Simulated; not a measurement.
```sh
dft run in.yaml --threads 2 --pin off --events-out ev --progress --plain --max-ram 4352MiB
```

```yaml
crystal:
  periodic: [false, false, false]
  atoms:
    - {symbol: O, position_ang: [-0.863461, 0.010467, -0.114835]}
    - {symbol: Si, position_ang: [-1.987213, 1.128028, 0.573847]}
    - {symbol: H, position_ang: [-1.355501, -0.551455, -0.709819]}
    - {symbol: H, position_ang: [2.135701, -0.266097, 0.344178]}
    - {symbol: H, position_ang: [1.392837, -0.193614, 0.235271]}
basis:
  gaussian: {orbitals: "def2-TZVPPD.json"}
total_charge: -1
hamiltonian: {xc: pbe0, dispersion: d4}
output: {orbitals: {seedname: orbitals}}
```

Work out the structure from the coordinates.

It has 5 atoms: 3 hydrogen, 1 oxygen and 1 silicon (H3OSi(-)). Judged by distances it falls into 2 fragments: HOSi, H2. The point group is Cs. All atoms lie on one plane. Coordination: 1 O bent.

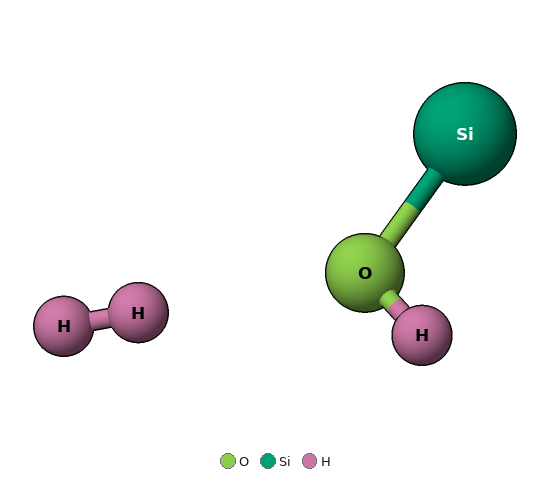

Cost: the PBE0-D4/def2-TZVPPD run behind this (5 atoms in its input) took 0.9 s on 2 threads of Intel Xeon 6975P-C. The host was shared, so the time is rough. The program was a development build.
